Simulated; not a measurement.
Molecular dynamics, with input and output: C2H7AlF2O (part 1 of 5)

The run: molecular dynamics of C2H7AlF2O. Method and program: RKS B3LYP-D4/STO-3G.

It belongs to a series of runs on one base structure; here: dynamics from the highest image of the converged band.

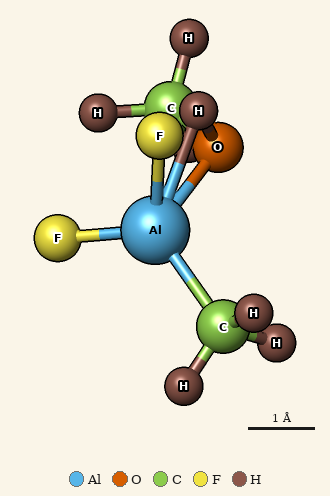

*The structure as given in the input (ball-and-stick view, seen at an oblique angle). Sticks mark near contacts.*

The input
```yaml
crystal:
  periodic: [false, false, false]
  atoms:
    - { symbol: Al, position_ang: [-0.700364, -0.373758, 0.126606] }
    - { symbol: O, position_ang: [0.90287, 0.569099, 0.231182] }
    - { symbol: C, position_ang: [0.886154, 1.906567, -0.375816] }
    - { symbol: C, position_ang: [-0.499287, -2.24622, -0.162174] }
    - { symbol: F, position_ang: [-1.787864, 0.57457, -0.640815] }
    - { symbol: H, position_ang: [0.44551, 0.619645, 1.326555] }
    - { symbol: F, position_ang: [-0.562368, 0.138079, 1.80494] }
    - { symbol: H, position_ang: [-0.143875, 2.322305, -0.450777] }
    - { symbol: H, position_ang: [1.513255, 2.602771, 0.215812] }
    - { symbol: H, position_ang: [1.305772, 1.845717, -1.39988] }
    - { symbol: H, position_ang: [-0.391475, -2.802061, 0.778667] }
    - { symbol: H, position_ang: [-1.357916, -2.68131, -0.689732] }
    - { symbol: H, position_ang: [0.389486, -2.475605, -0.764764] }
basis:
  gaussian: { orbitals: STO-3G }
hamiltonian:
  xc: b3lyp
  dispersion: d4
md:
  timestep: 0.5
  n_steps: 200
  ensemble: nve
  temperature: 100.0
  initial_velocities: maxwell_boltzmann
  seed: 3337
```

Hardware: 1 thread of Arm Neoverse V1, 24 GiB of memory available, shared host.

Run as:
```bash
dft run input.yaml --threads 1 --pin off --max-ram 2048MiB --backend cpu --events-out ev --progress --plain --runs-dir out
```

The program's output
```
Engine: dft, aarch64-unknown-linux-gnu
Functional definition: B3LYP
  parameter a0 = 0.2
  parameter ax = 0.72
  parameter ac = 0.81
  exchange = (1 - a0 - ax)*slater_x + ax*b88_x + a0*exact_x
  correlation = (1 - ac)*vwn_rpa_c + ac*lyp_c
594 factors; integrals over basis functions are off by at most 2.3e-5 eV
mean field evaluation 1: about -16054.1950 eV, gradient 2.7e1 eV
mean field evaluation 2: about -16054.2659 eV, gradient 2.9e1 eV
mean field evaluation 4: about -16056.7788 eV, gradient 9.0e-1 eV
mean field evaluation 8: about -16056.7221 eV, gradient 4.9e-2 eV
mean field -16056.72209633 eV, -590.0736534031 hartree, gradient 5.0e-5 eV, S^2 0.000000; 0 other end points of the search recorded, 0 dependent functions left out
the calculation of the forces begins
reference -16056.72229906 eV, -590.0736608534 hartree; 29, 29 occupied and 12, 12 virtual orbitals, 594 factors
md step     0: t =     0.00 fs  T =   100.0 K  F+E_penalty+E_count = -16057.08815338 eV  E_kin = 0.142186 eV  conserved = -16056.94596738 eV  (22 SCF iters)
these checks for a lower state are left out or cut short: starts, cluster_reference, orbital_swaps, neighbouring_geometries, increment
594 factors; integrals over basis functions are off by at most 2.3e-5 eV
mean field evaluation 16: about -16056.7175 eV, gradient 3.5e-1 eV
mean field -16056.71806330 eV, -590.0735051917 hartree, gradient 1.1e-5 eV, S^2 0.000000; 0 other end points of the search recorded, 0 dependent functions left out
the calculation of the forces begins
reference -16056.71826600 eV, -590.0735126410 hartree; 29, 29 occupied and 12, 12 virtual orbitals, 594 factors
md step     1: t =     0.50 fs  T =    97.2 K  F+E_penalty+E_count = -16057.08410332 eV  E_kin = 0.138199 eV  conserved = -16056.94590385 eV  (21 SCF iters)
[... from here on the SCF iterations and repeated set-up lines of each step are left out, up to the last step ...]
md step     2: t =     1.00 fs  T =    89.4 K  F+E_penalty+E_count = -16057.07285481 eV  E_kin = 0.127139 eV  conserved = -16056.94571541 eV  (21 SCF iters)
md step     3: t =     1.50 fs  T =    78.7 K  F+E_penalty+E_count = -16057.05737358 eV  E_kin = 0.111908 eV  conserved = -16056.94546521 eV  (21 SCF iters)
md step     4: t =     2.00 fs  T =    67.7 K  F+E_penalty+E_count = -16057.04157009 eV  E_kin = 0.096326 eV  conserved = -16056.94524371 eV  (19 SCF iters)
md step     5: t =     2.50 fs  T =    58.9 K  F+E_penalty+E_count = -16057.02890065 eV  E_kin = 0.083772 eV  conserved = -16056.94512895 eV  (19 SCF iters)
md step     6: t =     3.00 fs  T =    53.5 K  F+E_penalty+E_count = -16057.02116712 eV  E_kin = 0.076018 eV  conserved = -16056.94514942 eV  (20 SCF iters)
md step     7: t =     3.50 fs  T =    51.2 K  F+E_penalty+E_count = -16057.01807671 eV  E_kin = 0.072805 eV  conserved = -16056.94527197 eV  (20 SCF iters)
md step     8: t =     4.00 fs  T =    50.9 K  F+E_penalty+E_count = -16057.01774104 eV  E_kin = 0.072318 eV  conserved = -16056.94542314 eV  (21 SCF iters)
md step     9: t =     4.50 fs  T =    50.8 K  F+E_penalty+E_count = -16057.01780041 eV  E_kin = 0.072272 eV  conserved = -16056.94552802 eV  (21 SCF iters)
md step    10: t =     5.00 fs  T =    50.0 K  F+E_penalty+E_count = -16057.01658569 eV  E_kin = 0.071042 eV  conserved = -16056.94554346 eV  (21 SCF iters)
md step    11: t =     5.50 fs  T =    48.1 K  F+E_penalty+E_count = -16057.01380459 eV  E_kin = 0.068334 eV  conserved = -16056.94547066 eV  (21 SCF iters)
md step    12: t =     6.00 fs  T =    45.9 K  F+E_penalty+E_count = -16057.01054482 eV  E_kin = 0.065198 eV  conserved = -16056.94534720 eV  (21 SCF iters)
md step    13: t =     6.50 fs  T =    44.6 K  F+E_penalty+E_count = -16057.00870154 eV  E_kin = 0.063473 eV  conserved = -16056.94522809 eV  (21 SCF iters)
md step    14: t =     7.00 fs  T =    45.7 K  F+E_penalty+E_count = -16057.01011969 eV  E_kin = 0.064955 eV  conserved = -16056.94516489 eV  (21 SCF iters)
md step    15: t =     7.50 fs  T =    49.6 K  F+E_penalty+E_count = -16057.01577863 eV  E_kin = 0.070589 eV  conserved = -16056.94518979 eV  (20 SCF iters)
md step    16: t =     8.00 fs  T =    56.2 K  F+E_penalty+E_count = -16057.02528066 eV  E_kin = 0.079975 eV  conserved = -16056.94530616 eV  (20 SCF iters)
md step    17: t =     8.50 fs  T =    64.2 K  F+E_penalty+E_count = -16057.03679541 eV  E_kin = 0.091308 eV  conserved = -16056.94548727 eV  (20 SCF iters)
md step    18: t =     9.00 fs  T =    71.6 K  F+E_penalty+E_count = -16057.04748443 eV  E_kin = 0.101802 eV  conserved = -16056.94568241 eV  (20 SCF iters)
md step    19: t =     9.50 fs  T =    76.3 K  F+E_penalty+E_count = -16057.05430488 eV  E_kin = 0.108475 eV  conserved = -16056.94583014 eV  (21 SCF iters)
md step    20: t =    10.00 fs  T =    76.7 K  F+E_penalty+E_count = -16057.05497617 eV  E_kin = 0.109099 eV  conserved = -16056.94587714 eV  (21 SCF iters)
md step    21: t =    10.50 fs  T =    72.4 K  F+E_penalty+E_count = -16057.04880774 eV  E_kin = 0.103009 eV  conserved = -16056.94579881 eV  (22 SCF iters)
md step    22: t =    11.00 fs  T =    64.3 K  F+E_penalty+E_count = -16057.03706807 eV  E_kin = 0.091454 eV  conserved = -16056.94561375 eV  (21 SCF iters)
md step    23: t =    11.50 fs  T =    54.4 K  F+E_penalty+E_count = -16057.02267811 eV  E_kin = 0.077295 eV  conserved = -16056.94538297 eV  (21 SCF iters)
md step    24: t =    12.00 fs  T =    45.1 K  F+E_penalty+E_count = -16057.00925402 eV  E_kin = 0.064065 eV  conserved = -16056.94518857 eV  (19 SCF iters)
md step    25: t =    12.50 fs  T =    38.5 K  F+E_penalty+E_count = -16056.99983582 eV  E_kin = 0.054737 eV  conserved = -16056.94509841 eV  (19 SCF iters)
md step    26: t =    13.00 fs  T =    35.7 K  F+E_penalty+E_count = -16056.99584306 eV  E_kin = 0.050708 eV  conserved = -16056.94513463 eV  (19 SCF iters)
md step    27: t =    13.50 fs  T =    36.2 K  F+E_penalty+E_count = -16056.99673074 eV  E_kin = 0.051465 eV  conserved = -16056.94526533 eV  (20 SCF iters)
md step    28: t =    14.00 fs  T =    38.7 K  F+E_penalty+E_count = -16057.00047430 eV  E_kin = 0.055051 eV  conserved = -16056.94542324 eV  (21 SCF iters)
md step    29: t =    14.50 fs  T =    41.5 K  F+E_penalty+E_count = -16057.00460240 eV  E_kin = 0.059063 eV  conserved = -16056.94553956 eV  (21 SCF iters)
md step    30: t =    15.00 fs  T =    43.4 K  F+E_penalty+E_count = -16057.00726760 eV  E_kin = 0.061695 eV  conserved = -16056.94557272 eV  (21 SCF iters)
md step    31: t =    15.50 fs  T =    43.9 K  F+E_penalty+E_count = -16057.00790608 eV  E_kin = 0.062385 eV  conserved = -16056.94552062 eV  (21 SCF iters)
md step    32: t =    16.00 fs  T =    43.5 K  F+E_penalty+E_count = -16057.00728788 eV  E_kin = 0.061873 eV  conserved = -16056.94541499 eV  (21 SCF iters)
md step    33: t =    16.50 fs  T =    43.4 K  F+E_penalty+E_count = -16057.00703354 eV  E_kin = 0.061729 eV  conserved = -16056.94530483 eV  (20 SCF iters)
md step    34: t =    17.00 fs  T =    44.7 K  F+E_penalty+E_count = -16057.00884949 eV  E_kin = 0.063612 eV  conserved = -16056.94523738 eV  (20 SCF iters)
md step    35: t =    17.50 fs  T =    48.2 K  F+E_penalty+E_count = -16057.01378274 eV  E_kin = 0.068540 eV  conserved = -16056.94524273 eV  (20 SCF iters)
md step    36: t =    18.00 fs  T =    53.7 K  F+E_penalty+E_count = -16057.02174125 eV  E_kin = 0.076416 eV  conserved = -16056.94532550 eV  (20 SCF iters)
md step    37: t =    18.50 fs  T =    60.5 K  F+E_penalty+E_count = -16057.03141662 eV  E_kin = 0.085952 eV  conserved = -16056.94546422 eV  (20 SCF iters)
md step    38: t =    19.00 fs  T =    66.8 K  F+E_penalty+E_count = -16057.04062256 eV  E_kin = 0.095005 eV  conserved = -16056.94561745 eV  (21 SCF iters)
md step    39: t =    19.50 fs  T =    71.2 K  F+E_penalty+E_count = -16057.04695088 eV  E_kin = 0.101216 eV  conserved = -16056.94573527 eV  (21 SCF iters)
md step    40: t =    20.00 fs  T =    72.3 K  F+E_penalty+E_count = -16057.04855811 eV  E_kin = 0.102784 eV  conserved = -16056.94577455 eV  (20 SCF iters)
md step    41: t =    20.50 fs  T =    69.7 K  F+E_penalty+E_count = -16057.04483742 eV  E_kin = 0.099122 eV  conserved = -16056.94571532 eV  (20 SCF iters)
md step    42: t =    21.00 fs  T =    64.1 K  F+E_penalty+E_count = -16057.03672261 eV  E_kin = 0.091151 eV  conserved = -16056.94557190 eV  (20 SCF iters)
md step    43: t =    21.50 fs  T =    57.0 K  F+E_penalty+E_count = -16057.02645414 eV  E_kin = 0.081062 eV  conserved = -16056.94539244 eV  (24 SCF iters)
md step    44: t =    22.00 fs  T =    50.3 K  F+E_penalty+E_count = -16057.01682591 eV  E_kin = 0.071584 eV  conserved = -16056.94524216 eV  (20 SCF iters)
md step    45: t =    22.50 fs  T =    45.7 K  F+E_penalty+E_count = -16057.01017630 eV  E_kin = 0.065001 eV  conserved = -16056.94517529 eV  (19 SCF iters)
md step    46: t =    23.00 fs  T =    43.8 K  F+E_penalty+E_count = -16057.00755334 eV  E_kin = 0.062344 eV  conserved = -16056.94520979 eV  (21 SCF iters)
md step    47: t =    23.50 fs  T =    44.4 K  F+E_penalty+E_count = -16057.00843706 eV  E_kin = 0.063117 eV  conserved = -16056.94531961 eV  (21 SCF iters)
md step    48: t =    24.00 fs  T =    46.2 K  F+E_penalty+E_count = -16057.01113391 eV  E_kin = 0.065684 eV  conserved = -16056.94544951 eV  (21 SCF iters)
md step    49: t =    24.50 fs  T =    47.9 K  F+E_penalty+E_count = -16057.01362279 eV  E_kin = 0.068080 eV  conserved = -16056.94554254 eV  (21 SCF iters)
md step    50: t =    25.00 fs  T =    48.4 K  F+E_penalty+E_count = -16057.01443760 eV  E_kin = 0.068873 eV  conserved = -16056.94556433 eV  (21 SCF iters)
md step    51: t =    25.50 fs  T =    47.6 K  F+E_penalty+E_count = -16057.01320998 eV  E_kin = 0.067696 eV  conserved = -16056.94551366 eV  (21 SCF iters)
md step    52: t =    26.00 fs  T =    45.9 K  F+E_penalty+E_count = -16057.01070240 eV  E_kin = 0.065285 eV  conserved = -16056.94541744 eV  (21 SCF iters)
md step    53: t =    26.50 fs  T =    44.4 K  F+E_penalty+E_count = -16057.00839681 eV  E_kin = 0.063079 eV  conserved = -16056.94531763 eV  (21 SCF iters)
md step    54: t =    27.00 fs  T =    44.0 K  F+E_penalty+E_count = -16057.00784991 eV  E_kin = 0.062597 eV  conserved = -16056.94525283 eV  (20 SCF iters)
md step    55: t =    27.50 fs  T =    45.6 K  F+E_penalty+E_count = -16057.01007528 eV  E_kin = 0.064827 eV  conserved = -16056.94524827 eV  (20 SCF iters)
md step    56: t =    28.00 fs  T =    49.1 K  F+E_penalty+E_count = -16057.01514341 eV  E_kin = 0.069835 eV  conserved = -16056.94530848 eV  (20 SCF iters)
md step    57: t =    28.50 fs  T =    53.9 K  F+E_penalty+E_count = -16057.02210743 eV  E_kin = 0.076690 eV  conserved = -16056.94541737 eV  (20 SCF iters)
md step    58: t =    29.00 fs  T =    58.9 K  F+E_penalty+E_count = -16057.02925683 eV  E_kin = 0.083714 eV  conserved = -16056.94554318 eV  (20 SCF iters)
md step    59: t =    29.50 fs  T =    62.6 K  F+E_penalty+E_count = -16057.03462097 eV  E_kin = 0.088974 eV  conserved = -16056.94564709 eV  (21 SCF iters)
md step    60: t =    30.00 fs  T =    63.9 K  F+E_penalty+E_count = -16057.03658209 eV  E_kin = 0.090888 eV  conserved = -16056.94569449 eV  (21 SCF iters)
md step    61: t =    30.50 fs  T =    62.4 K  F+E_penalty+E_count = -16057.03441582 eV  E_kin = 0.088749 eV  conserved = -16056.94566707 eV  (21 SCF iters)
md step    62: t =    31.00 fs  T =    58.4 K  F+E_penalty+E_count = -16057.02857038 eV  E_kin = 0.082999 eV  conserved = -16056.94557155 eV  (21 SCF iters)
md step    63: t =    31.50 fs  T =    52.8 K  F+E_penalty+E_count = -16057.02055290 eV  E_kin = 0.075113 eV  conserved = -16056.94544011 eV  (21 SCF iters)
md step    64: t =    32.00 fs  T =    47.2 K  F+E_penalty+E_count = -16057.01242300 eV  E_kin = 0.067103 eV  conserved = -16056.94531956 eV  (21 SCF iters)
md step    65: t =    32.50 fs  T =    42.8 K  F+E_penalty+E_count = -16057.00606611 eV  E_kin = 0.060814 eV  conserved = -16056.94525202 eV  (20 SCF iters)
md step    66: t =    33.00 fs  T =    40.3 K  F+E_penalty+E_count = -16057.00254379 eV  E_kin = 0.057287 eV  conserved = -16056.94525629 eV  (20 SCF iters)
md step    67: t =    33.50 fs  T =    39.7 K  F+E_penalty+E_count = -16057.00180421 eV  E_kin = 0.056484 eV  conserved = -16056.94531985 eV  (22 SCF iters)
md step    68: t =    34.00 fs  T =    40.4 K  F+E_penalty+E_count = -16057.00287191 eV  E_kin = 0.057465 eV  conserved = -16056.94540660 eV  (20 SCF iters)
md step    69: t =    34.50 fs  T =    41.4 K  F+E_penalty+E_count = -16057.00440245 eV  E_kin = 0.058928 eV  conserved = -16056.94547494 eV  (20 SCF iters)
md step    70: t =    35.00 fs  T =    42.1 K  F+E_penalty+E_count = -16057.00532581 eV  E_kin = 0.059829 eV  conserved = -16056.94549668 eV  (20 SCF iters)
md step    71: t =    35.50 fs  T =    42.1 K  F+E_penalty+E_count = -16057.00528786 eV  E_kin = 0.059820 eV  conserved = -16056.94546744 eV  (20 SCF iters)
md step    72: t =    36.00 fs  T =    41.7 K  F+E_penalty+E_count = -16057.00472603 eV  E_kin = 0.059321 eV  conserved = -16056.94540544 eV  (20 SCF iters)
md step    73: t =    36.50 fs  T =    41.7 K  F+E_penalty+E_count = -16057.00459371 eV  E_kin = 0.059253 eV  conserved = -16056.94534097 eV  (20 SCF iters)
md step    74: t =    37.00 fs  T =    42.6 K  F+E_penalty+E_count = -16057.00589005 eV  E_kin = 0.060587 eV  conserved = -16056.94530355 eV  (20 SCF iters)
md step    75: t =    37.50 fs  T =    44.9 K  F+E_penalty+E_count = -16057.00919743 eV  E_kin = 0.063886 eV  conserved = -16056.94531134 eV  (20 SCF iters)
md step    76: t =    38.00 fs  T =    48.5 K  F+E_penalty+E_count = -16057.01439109 eV  E_kin = 0.069024 eV  conserved = -16056.94536678 eV  (20 SCF iters)
md step    77: t =    38.50 fs  T =    52.8 K  F+E_penalty+E_count = -16057.02059755 eV  E_kin = 0.075141 eV  conserved = -16056.94545673 eV  (21 SCF iters)
md step    78: t =    39.00 fs  T =    56.9 K  F+E_penalty+E_count = -16057.02639874 eV  E_kin = 0.080842 eV  conserved = -16056.94555701 eV  (21 SCF iters)
md step    79: t =    39.50 fs  T =    59.5 K  F+E_penalty+E_count = -16057.03021683 eV  E_kin = 0.084579 eV  conserved = -16056.94563812 eV  (21 SCF iters)
md step    80: t =    40.00 fs  T =    59.9 K  F+E_penalty+E_count = -16057.03078115 eV  E_kin = 0.085108 eV  conserved = -16056.94567332 eV  (20 SCF iters)
md step    81: t =    40.50 fs  T =    57.6 K  F+E_penalty+E_count = -16057.02754845 eV  E_kin = 0.081901 eV  conserved = -16056.94564729 eV  (20 SCF iters)
md step    82: t =    41.00 fs  T =    53.0 K  F+E_penalty+E_count = -16057.02093872 eV  E_kin = 0.075376 eV  conserved = -16056.94556320 eV  (20 SCF iters)
md step    83: t =    41.50 fs  T =    47.0 K  F+E_penalty+E_count = -16057.01227804 eV  E_kin = 0.066834 eV  conserved = -16056.94544453 eV  (20 SCF iters)
md step    84: t =    42.00 fs  T =    40.9 K  F+E_penalty+E_count = -16057.00342742 eV  E_kin = 0.058099 eV  conserved = -16056.94532823 eV  (20 SCF iters)
md step    85: t =    42.50 fs  T =    35.8 K  F+E_penalty+E_count = -16056.99620758 eV  E_kin = 0.050957 eV  conserved = -16056.94525055 eV  (20 SCF iters)
md step    86: t =    43.00 fs  T =    32.8 K  F+E_penalty+E_count = -16056.99183791 eV  E_kin = 0.046606 eV  conserved = -16056.94523162 eV  (20 SCF iters)
md step    87: t =    43.50 fs  T =    31.9 K  F+E_penalty+E_count = -16056.99062249 eV  E_kin = 0.045354 eV  conserved = -16056.94526820 eV  (20 SCF iters)
md step    88: t =    44.00 fs  T =    32.8 K  F+E_penalty+E_count = -16056.99200181 eV  E_kin = 0.046666 eV  conserved = -16056.94533613 eV  (21 SCF iters)
md step    89: t =    44.50 fs  T =    34.8 K  F+E_penalty+E_count = -16056.99492007 eV  E_kin = 0.049516 eV  conserved = -16056.94540385 eV  (23 SCF iters)
md step    90: t =    45.00 fs  T =    37.2 K  F+E_penalty+E_count = -16056.99831207 eV  E_kin = 0.052865 eV  conserved = -16056.94544659 eV  (21 SCF iters)
md step    91: t =    45.50 fs  T =    39.4 K  F+E_penalty+E_count = -16057.00149079 eV  E_kin = 0.056036 eV  conserved = -16056.94545523 eV  (21 SCF iters)
md step    92: t =    46.00 fs  T =    41.4 K  F+E_penalty+E_count = -16057.00429628 eV  E_kin = 0.058860 eV  conserved = -16056.94543673 eV  (20 SCF iters)
md step    93: t =    46.50 fs  T =    43.3 K  F+E_penalty+E_count = -16057.00699514 eV  E_kin = 0.061587 eV  conserved = -16056.94540794 eV  (20 SCF iters)
md step    94: t =    47.00 fs  T =    45.5 K  F+E_penalty+E_count = -16057.01002164 eV  E_kin = 0.064634 eV  conserved = -16056.94538729 eV  (20 SCF iters)
md step    95: t =    47.50 fs  T =    48.0 K  F+E_penalty+E_count = -16057.01368883 eV  E_kin = 0.068301 eV  conserved = -16056.94538810 eV  (20 SCF iters)
md step    96: t =    48.00 fs  T =    51.0 K  F+E_penalty+E_count = -16057.01797537 eV  E_kin = 0.072560 eV  conserved = -16056.94541532 eV  (21 SCF iters)
md step    97: t =    48.50 fs  T =    54.1 K  F+E_penalty+E_count = -16057.02244435 eV  E_kin = 0.076979 eV  conserved = -16056.94546492 eV  (20 SCF iters)
md step    98: t =    49.00 fs  T =    56.8 K  F+E_penalty+E_count = -16057.02630672 eV  E_kin = 0.080782 eV  conserved = -16056.94552499 eV  (20 SCF iters)
md step    99: t =    49.50 fs  T =    58.4 K  F+E_penalty+E_count = -16057.02861206 eV  E_kin = 0.083034 eV  conserved = -16056.94557831 eV  (21 SCF iters)
md step   100: t =    50.00 fs  T =    58.3 K  F+E_penalty+E_count = -16057.02852529 eV  E_kin = 0.082920 eV  conserved = -16056.94560577 eV  (21 SCF iters)
md step   101: t =    50.50 fs  T =    56.3 K  F+E_penalty+E_count = -16057.02562481 eV  E_kin = 0.080032 eV  conserved = -16056.94559298 eV  (21 SCF iters)
md step   102: t =    51.00 fs  T =    52.5 K  F+E_penalty+E_count = -16057.02012818 eV  E_kin = 0.074593 eV  conserved = -16056.94553562 eV  (21 SCF iters)
md step   103: t =    51.50 fs  T =    47.5 K  F+E_penalty+E_count = -16057.01295386 eV  E_kin = 0.067510 eV  conserved = -16056.94544355 eV  (21 SCF iters)
md step   104: t =    52.00 fs  T =    42.4 K  F+E_penalty+E_count = -16057.00556089 eV  E_kin = 0.060221 eV  conserved = -16056.94533971 eV  (21 SCF iters)
md step   105: t =    52.50 fs  T =    38.2 K  F+E_penalty+E_count = -16056.99958760 eV  E_kin = 0.054335 eV  conserved = -16056.94525300 eV  (21 SCF iters)
md step   106: t =    53.00 fs  T =    36.0 K  F+E_penalty+E_count = -16056.99640096 eV  E_kin = 0.051193 eV  conserved = -16056.94520764 eV  (20 SCF iters)
md step   107: t =    53.50 fs  T =    36.2 K  F+E_penalty+E_count = -16056.99672063 eV  E_kin = 0.051507 eV  conserved = -16056.94521380 eV  (20 SCF iters)
md step   108: t =    54.00 fs  T =    38.8 K  F+E_penalty+E_count = -16057.00046010 eV  E_kin = 0.055196 eV  conserved = -16056.94526441 eV  (19 SCF iters)
md step   109: t =    54.50 fs  T =    43.2 K  F+E_penalty+E_count = -16057.00683433 eV  E_kin = 0.061495 eV  conserved = -16056.94533930 eV  (20 SCF iters)
md step   110: t =    55.00 fs  T =    48.7 K  F+E_penalty+E_count = -16057.01466922 eV  E_kin = 0.069254 eV  conserved = -16056.94541488 eV  (20 SCF iters)
md step   111: t =    55.50 fs  T =    54.4 K  F+E_penalty+E_count = -16057.02277135 eV  E_kin = 0.077299 eV  conserved = -16056.94547254 eV  (21 SCF iters)
md step   112: t =    56.00 fs  T =    59.6 K  F+E_penalty+E_count = -16057.03022019 eV  E_kin = 0.084716 eV  conserved = -16056.94550398 eV  (24 SCF iters)
```

Cost: the B3LYP-D4/STO-3G dynamics run behind this (13 atoms in its input) needed 10 min of wall time on one thread of Arm Neoverse V1. The machine was shared with other jobs. The program was a development build.
